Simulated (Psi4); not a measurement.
Excited-state calculation, with input and output: CH4AlNO

- system: CH4AlNO
- method: TDA (B3LYP)/def2-SVP, RKS (Psi4 1.11)

The geometry comes from this level: PBE0-D4/def2-TZVP.

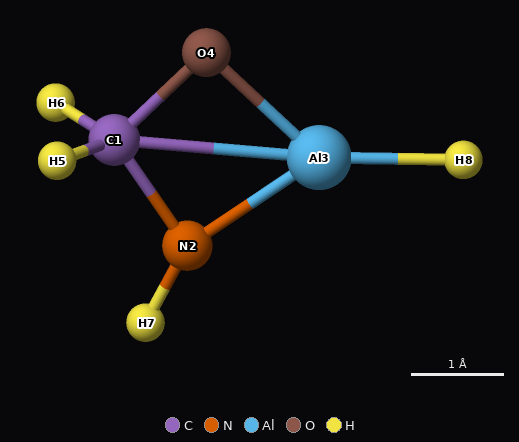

**Figure 1.** The structure (ball-and-stick view, seen at a tilt; atoms are numbered from 1 in the order of the input). Sticks mark near contacts.

Input file (calc.py)
```python
import psi4

psi4.set_memory(1600000000)
psi4.set_num_threads(1)
psi4.set_output_file('output.dat', False)

m = psi4.geometry("""
0 1
C     -0.47999044     1.43997131    -0.83147949
N      1.09018300     0.47828968     1.23720369
Al     0.06821911    -2.56908267     0.39514173
O     -1.55052029    -0.81088148    -1.84248297
H      0.62814496     2.41299129    -2.29318265
H     -1.98893675     2.70419808    -0.17139816
H      2.09324963     1.67618707     2.30830046
H      0.31369454    -5.43976562     1.09226170
units au
symmetry c1
""")

psi4.set_options(dict(basis='def2-SVP', puream=True, scf_type='pk', dft_radial_points=99, dft_spherical_points=590, save_jk=True))

from psi4.driver.procrouting.response.scf_response import tdscf_excitations
e, wfn = psi4.energy('b3lyp', return_wfn=True)
states = tdscf_excitations(wfn, states=12, tda=True)
for k, s in enumerate(states, 1):
    print(f"root {k}: {s['EXCITATION ENERGY'] * 27.211386:.4f} eV  f = {s['OSCILLATOR STRENGTH (LEN)']:.4f}  {s['SYMMETRY']}")
print('E =', round(e, 9))
```

Machine: 1 thread of Intel Xeon @ 2.50GHz (Skylake/Cascade Lake), 12 GiB of memory available, shared host.

Command:
```bash
python calc.py
```

Output
```
Psi4 1.11 release

   => Loading Basis Set <=

    Name: DEF2-SVP
    Role: ORBITAL
    Keyword: BASIS

         ---------------------------------------------------------
                                   SCF
                              RKS Reference
                        1 Threads,   1525 MiB Core
         ---------------------------------------------------------

  ==> Geometry <==

    Molecular point group: c1
    Full point group: C1

    Geometry (in Bohr), charge = 0, multiplicity = 1:

       Center              X                  Y                   Z               Mass
    ------------   -----------------  -----------------  -----------------  -----------------
         C           -0.310160606981     2.219943278993    -0.687410178804    12.000000000000
         N            1.260012833019     1.258261648993     1.381273001196    14.003074004430
         AL           0.238048943019    -1.789110701007     0.539211041196    26.981538530000
         O           -1.380690456981    -0.030909511007    -1.698413658804    15.994914619570
         H            0.797974793019     3.192963258993    -2.149113338804     1.007825032230
         H           -1.819106916981     3.484170048993    -0.027328848804     1.007825032230
         H            2.263079463019     2.456159038993     2.452369771196     1.007825032230
         H            0.483524373019    -4.659793651007     1.236331011196     1.007825032230

  Running in c1 symmetry.

  Rotational constants: A =      0.38388  B =      0.26116  C =      0.16019 [cm^-1]
  Rotational constants: A =  11508.35593  B =   7829.25176  C =   4802.30481 [MHz]
  Nuclear repulsion =  159.558136868160375

  Charge       = 0
  Multiplicity = 1
  Electrons    = 38
  Nalpha       = 19
  Nbeta        = 19

  ==> Algorithm <==

  SCF Algorithm Type is PK.
  DIIS enabled.
  MOM disabled.
  Fractional occupation disabled.
  Guess Type is SAD.
  Energy threshold   = 1.00e-06
  Density threshold  = 1.00e-06
  Integral threshold = 1.00e-12

  ==> Primary Basis <==

  Basis Set: DEF2-SVP
    Blend: DEF2-SVP
    Number of shells: 38
    Number of basis functions: 80
    Number of Cartesian functions: 84
    Spherical Harmonics?: true
    Max angular momentum: 2

  ==> DFT Potential <==

   => LibXC <=

    Version 7.1.2

   => Composite Functional: B3LYP <=

    B3LYP Hyb-GGA Exchange-Correlation Functional

    Deriv               =              1
    GGA                 =           TRUE
    Meta                =          FALSE

    Exchange Hybrid     =           TRUE
    MP2 Hybrid          =          FALSE

   => Exchange Functionals <=

    0.0800   Slater exchange
    0.7200         Becke 88

   => Exact (HF) Exchange <=

    0.2000               HF

   => Correlation Functionals <=

    0.1900   Vosko, Wilk & Nusair (VWN5_RPA)
    0.8100   Lee, Yang & Parr

   => LibXC Density Thresholds  <==

    XC_HYB_GGA_XC_B3LYP:  1.00E-15

   => Molecular Quadrature <=

    Radial Scheme          =       TREUTLER
    Pruning Scheme         =           NONE
    Nuclear Scheme         =       TREUTLER

    Blocking Scheme        =         OCTREE
    BS radius alpha        =              1
    Pruning alpha          =              1
    Radial Points          =             99
    Spherical Points       =            590
    Total Points           =         443253
    Total Blocks           =           3183
    Max Points             =            256
    Max Functions          =             80
    Weights Tolerance      =       1.00E-15

  ==> Integral Setup <==

  Using in-core PK algorithm.
   Calculation information:
      Number of atoms:                   8
      Number of AO shells:              38
      Number of primitives:             74
      Number of atomic orbitals:        84
      Number of basis functions:        80

      Integral cutoff                 1.00e-12
      Number of threads:                 1

  Performing in-core PK
  Using 10500840 doubles for integral storage.
  We computed 266471 shell quartets total.
  Whereas there are 274911 unique shell quartets.

  ==> DiskJK: Disk-Based J/K Matrices <==

    J tasked:                  Yes
    K tasked:                  Yes
    wK tasked:                  No
    Memory [MiB]:              312
    Schwarz Cutoff:          1E-12

  Cached 50.0% of DFT collocation blocks in 0.424 [GiB].

  Minimum eigenvalue in the overlap matrix is 4.6812825698E-03.
  Reciprocal condition number of the overlap matrix is 8.1912664008E-04.
    Using symmetric orthogonalization.

  ==> Pre-Iterations <==

  SCF Guess: Superposition of Atomic Densities via on-the-fly atomic UHF (no occupation information).

   -------------------------
    Irrep   Nso     Nmo
   -------------------------
     A         80      80
   -------------------------
    Total      80      80
   -------------------------

  ==> Iterations <==

                        Total Energy        Delta E     RMS |[F,P]|

   @RKS iter SAD:  -412.28979362057299   -4.12290e+02   0.00000e+00
   @RKS iter   1:  -412.36563724328863   -7.58436e-02   1.16015e-02 DIIS/ADIIS
   @RKS iter   2:  -411.29207258256776    1.07356e+00   2.07974e-02 DIIS/ADIIS
   @RKS iter   3:  -412.74873803736909   -1.45667e+00   1.83181e-03 DIIS/ADIIS
   @RKS iter   4:  -412.75058171211941   -1.84367e-03   1.99414e-03 DIIS/ADIIS
   @RKS iter   5:  -412.76091917328796   -1.03375e-02   3.11129e-04 DIIS/ADIIS
   @RKS iter   6:  -412.76119263600287   -2.73463e-04   5.16222e-05 DIIS
   @RKS iter   7:  -412.76119991495301   -7.27895e-06   1.97298e-05 DIIS
   @RKS iter   8:  -412.76120089390076   -9.78948e-07   5.55790e-06 DIIS
   @RKS iter   9:  -412.76120099895957   -1.05059e-07   5.71780e-07 DIIS
  Energy and wave function converged.

  ==> Post-Iterations <==

   Electrons on quadrature grid:
      Ntotal   =   38.0000014418 ; deviation = 1.442e-06

    Orbital Energies [Eh]
    ---------------------

    Doubly Occupied:

       1A    -56.027644     2A    -19.096975     3A    -14.292374
       4A    -10.251643     5A     -4.134128     6A     -2.692560
       7A     -2.688567     8A     -2.687293     9A     -0.982514
      10A     -0.817726    11A     -0.612124    12A     -0.513448
      13A     -0.458392    14A     -0.418316    15A     -0.391123
      16A     -0.333226    17A     -0.302338    18A     -0.269999
      19A     -0.236935

    Virtual:

      20A     -0.012251    21A      0.009911    22A      0.020838
      23A      0.081002    24A      0.116195    25A      0.129176
      26A      0.142982    27A      0.183461    28A      0.202566
      29A      0.268855    30A      0.321251    31A      0.348868
      32A      0.367142    33A      0.445526    34A      0.470392
      35A      0.478845    36A      0.492342    37A      0.532235
      38A      0.600127    39A      0.611089    40A      0.647078
      41A      0.695046    42A      0.699706    43A      0.755683
      44A      0.805118    45A      0.820068    46A      0.871567
      47A      0.925197    48A      1.030344    49A      1.065570
      50A      1.080624    51A      1.204677    52A      1.291737
      53A      1.316041    54A      1.494818    55A      1.557065
      56A      1.579307    57A      1.606574    58A      1.667577
      59A      1.669208    60A      1.772768    61A      1.815326
      62A      1.849851    63A      1.869943    64A      1.945126
      65A      2.099435    66A      2.145286    67A      2.209420
      68A      2.376083    69A      2.489639    70A      2.588716
      71A      2.599944    72A      2.705786    73A      2.723553
      74A      2.921074    75A      2.938331    76A      2.987512
      77A      3.040742    78A      3.045219    79A      3.383940
      80A      3.412075

    Final Occupation by Irrep:
              A
    DOCC [    19 ]
    NA   [    19 ]
    NB   [    19 ]

  @RKS Final Energy:  -412.76120099895957

   => Energetics <=

    Nuclear Repulsion Energy =            159.5581368681603749
    One-Electron Energy =                -886.4066301791724527
    Two-Electron Energy =                 347.3520995163195266
    DFT Exchange-Correlation Energy =     -33.2648072042669654
    Empirical Dispersion Energy =           0.0000000000000000
    VV10 Nonlocal Energy =                  0.0000000000000000
    Total Energy =                       -412.7612009989595663

Computation Completed

Properties will be evaluated at   0.000000,   0.000000,   0.000000 [a0]

Properties computed using the SCF density matrix

 Multipole Moments:

 ------------------------------------------------------------------------------------
     Multipole            Electronic (a.u.)      Nuclear  (a.u.)        Total (a.u.)
 ------------------------------------------------------------------------------------

 L = 1.  Multiply by 2.5417464519 to convert [e a0] to [Debye]
 Dipole X            :         -0.2366765            0.7337105            0.4970340
 Dipole Y            :         -2.9887030            3.0952747            0.1065718
 Dipole Z            :          0.1186203            0.4791428            0.5977631
 Magnitude           :                                                    0.7846789

 ------------------------------------------------------------------------------------

	total time  =         16 seconds =       0.27 minutes

******************************************************************************************
**********                               WARNING                                **********
**********       The names of excited state variables changed between 1.5       **********
**********     and 1.6. For a quick solution, remove the symmetry specifier     **********
**********   from the variable name. For full details, see 'Notes on Psivars'   **********
**********                        in the documentation.                         **********
******************************************************************************************

         ---------------------------------------------------------
                         TDSCF excitation energies
         ---------------------------------------------------------

  ==> Options <==

     Residual threshold  : 1.0000e-04
     Initial guess       : denominators
     Reference           : RHF
     Solver type         : TDA (Davidson)

  ==> Requested Excitations <==

      12 singlet states with A symmetry

  ==> Seeking the lowest 12 singlet states with A symmetry

                         Generalized Davidson Solver

  ==> Options <==

    Max number of iterations        = 60
    Eigenvector tolerance           = 1.0000e-04
    Max number of expansion vectors = 2400

  => Iterations <=
                           Max[D[value]]     Max[|R|]   # vectors
  DavidsonSolver iter   1:   3.08982e-01  9.77286e-02     48
  DavidsonSolver iter   2:   9.30120e-03  1.36216e-02     60
  DavidsonSolver iter   3:   1.92172e-04  2.22627e-03     72
  DavidsonSolver iter   4:   3.97618e-06  2.64196e-04     83
  DavidsonSolver iter   5:   5.51285e-08  4.05942e-05     86      Converged

******************************************************************************************
**********                               WARNING                                **********
**********  Length-gauge rotatory strengths are **NOT** gauge-origin invariant  **********
******************************************************************************************

                                    Excitation Energy         Total Energy        Oscillator Strength             Rotatory Strength
     #   Sym: GS->ES (Trans)        au              eV              au          au (length)    au (velocity)    au (length)    au (velocity)
    ---- -------------------- --------------- --------------- --------------- --------------- --------------- --------------- ---------------
     1        A->A (1 A)       0.20563         5.59560        -412.55557       0.0450          0.0427         -0.0016          0.0005
     2        A->A (1 A)       0.20623         5.61176        -412.55497       0.1032          0.0199          0.0016         -0.0005
     3        A->A (1 A)       0.21851         5.94589        -412.54269       0.0005          0.0113         -0.0000         -0.0000
     4        A->A (1 A)       0.23146         6.29822        -412.52975       0.0439          0.0296          0.0001         -0.0000
     5        A->A (1 A)       0.23872         6.49599        -412.52248       0.0307          0.0196         -0.0001          0.0001
     6        A->A (1 A)       0.24589         6.69091        -412.51531       0.0000          0.0003          0.0001         -0.0000
     7        A->A (1 A)       0.25005         6.80415        -412.51115       0.0014          0.0238         -0.0000         -0.0000
     8        A->A (1 A)       0.27184         7.39707        -412.48936       0.0078          0.0001          0.0000         -0.0000
     9        A->A (1 A)       0.27690         7.53471        -412.48431       0.0111          0.0041          0.0003          0.0003
     10       A->A (1 A)       0.27847         7.57753        -412.48273       0.0610          0.0366         -0.0004         -0.0003
     11       A->A (1 A)       0.28160         7.66268        -412.47960       0.0098          0.0015          0.0000          0.0000
     12       A->A (1 A)       0.30766         8.37198        -412.45354       0.0152          0.0322         -0.0001         -0.0001

Contributing excitations
Only contributions with abs(coeff) > 1.00e-01 will be printed:

Excited State    1 (1 A):   0.20563 au   221.57 nm f = 0.0450
  Sums of squares: Xssq =  1.000000e+00
     18a  ->  21a    -0.117222 ( 1.374%)
     19a  ->  21a     0.967927 (93.688%)
     19a  ->  22a    -0.201778 ( 4.071%)

Excited State    2 (1 A):   0.20623 au   220.94 nm f = 0.1032
  Sums of squares: Xssq =  1.000000e+00
     16a  ->  21a     0.141298 ( 1.997%)
     19a  ->  20a    -0.972548 (94.585%)

Excited State    3 (1 A):   0.21851 au   208.52 nm f = 0.0005
  Sums of squares: Xssq =  1.000000e+00
     19a  ->  21a     0.197288 ( 3.892%)
     19a  ->  22a     0.977557 (95.562%)

Excited State    4 (1 A):   0.23146 au   196.86 nm f = 0.0439
  Sums of squares: Xssq =  1.000000e+00
     17a  ->  21a    -0.197368 ( 3.895%)
     18a  ->  20a    -0.964760 (93.076%)

Excited State    5 (1 A):   0.23872 au   190.86 nm f = 0.0307
  Sums of squares: Xssq =  1.000000e+00
     18a  ->  21a     0.909147 (82.655%)
     18a  ->  22a     0.383814 (14.731%)
     19a  ->  21a     0.122411 ( 1.498%)

Excited State    6 (1 A):   0.24589 au   185.30 nm f = 0.0000
  Sums of squares: Xssq =  1.000000e+00
     17a  ->  20a    -0.982361 (96.503%)
     18a  ->  22a     0.162505 ( 2.641%)

Excited State    7 (1 A):   0.25005 au   182.22 nm f = 0.0014
  Sums of squares: Xssq =  1.000000e+00
     17a  ->  20a    -0.179140 ( 3.209%)
     18a  ->  21a     0.381816 (14.578%)
     18a  ->  22a    -0.905405 (81.976%)

Excited State    8 (1 A):   0.27184 au   167.61 nm f = 0.0078
  Sums of squares: Xssq =  1.000000e+00
     16a  ->  20a     0.130825 ( 1.712%)
     19a  ->  23a    -0.971892 (94.457%)
     19a  ->  24a     0.176334 ( 3.109%)

Excited State    9 (1 A):   0.27690 au   164.55 nm f = 0.0111
  Sums of squares: Xssq =  1.000000e+00
     15a  ->  20a     0.100532 ( 1.011%)
     16a  ->  20a    -0.983723 (96.771%)
     19a  ->  23a    -0.127602 ( 1.628%)

Excited State   10 (1 A):   0.27847 au   163.62 nm f = 0.0610
  Sums of squares: Xssq =  1.000000e+00
     16a  ->  21a     0.262722 ( 6.902%)
     17a  ->  21a     0.720362 (51.892%)
     17a  ->  22a     0.598762 (35.852%)
     18a  ->  20a    -0.178809 ( 3.197%)

Excited State   11 (1 A):   0.28160 au   161.80 nm f = 0.0098
  Sums of squares: Xssq =  1.000000e+00
     17a  ->  21a    -0.600602 (36.072%)
     17a  ->  22a     0.788644 (62.196%)

Excited State   12 (1 A):   0.30766 au   148.09 nm f = 0.0152
  Sums of squares: Xssq =  1.000000e+00
     18a  ->  23a     0.208111 ( 4.331%)
     19a  ->  23a     0.185098 ( 3.426%)
     19a  ->  24a     0.955635 (91.324%)

******************************************************************************************
**********                               WARNING                                **********
**********       The names of excited state variables changed between 1.5       **********
**********     and 1.6. For a quick solution, remove the symmetry specifier     **********
**********   from the variable name. For full details, see 'Notes on Psivars'   **********
**********                        in the documentation.                         **********
******************************************************************************************
```

Standard output
```
root 1: 5.5956 eV  f = 0.0450  A
root 2: 5.6118 eV  f = 0.1032  A
root 3: 5.9459 eV  f = 0.0005  A
root 4: 6.2982 eV  f = 0.0439  A
root 5: 6.4960 eV  f = 0.0307  A
root 6: 6.6909 eV  f = 0.0000  A
root 7: 6.8041 eV  f = 0.0014  A
root 8: 7.3971 eV  f = 0.0078  A
root 9: 7.5347 eV  f = 0.0111  A
root 10: 7.5775 eV  f = 0.0610  A
root 11: 7.6627 eV  f = 0.0098  A
root 12: 8.3720 eV  f = 0.0152  A
E = -412.761200999
```

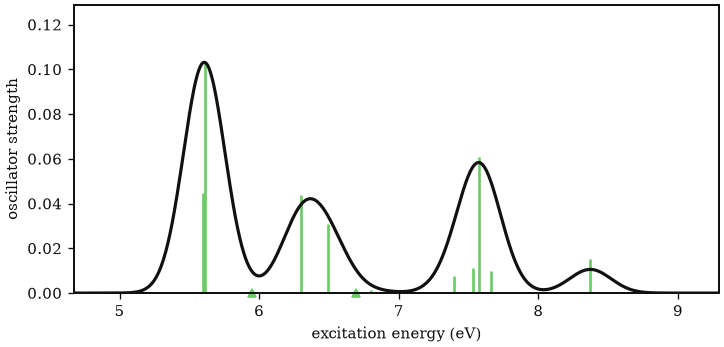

**Figure 2.** Computed excitations as sticks (degenerate states added up, dark ones marked on the axis), with a Gaussian envelope of 0.35 eV full width at half maximum, scaled to the tallest. Of the 12 states the lowest lies at 5.60 eV (f = 0.045); the strongest line is at 5.61 eV, or 221 nm (f = 0.103).

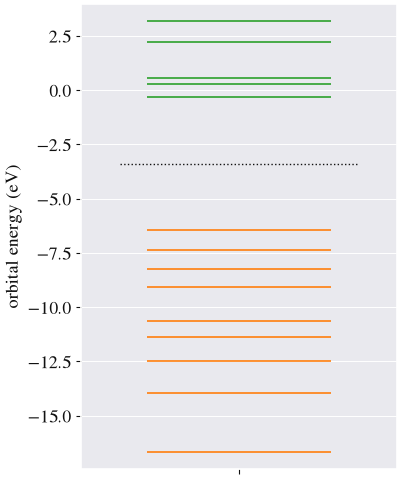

**Figure 3.** Orbital energies near the frontier; the dotted line parts filled from empty levels, and levels within 0.02 eV of each other stand side by side. Highest filled −6.45 eV, lowest empty −0.33 eV, 6.12 eV apart.

Results in brief

| quantity | value |
| --- | --- |
| outcome | converged |
| total energy | −412.761201 hartree |
| basis functions | 80 |
| HOMO | −6.45 eV |
| LUMO | −0.33 eV |
| dipole moment | 1.99 D |
| lowest excitation | 5.60 eV |
| wall time | 84 s |
| peak memory | 0.77 GiB |
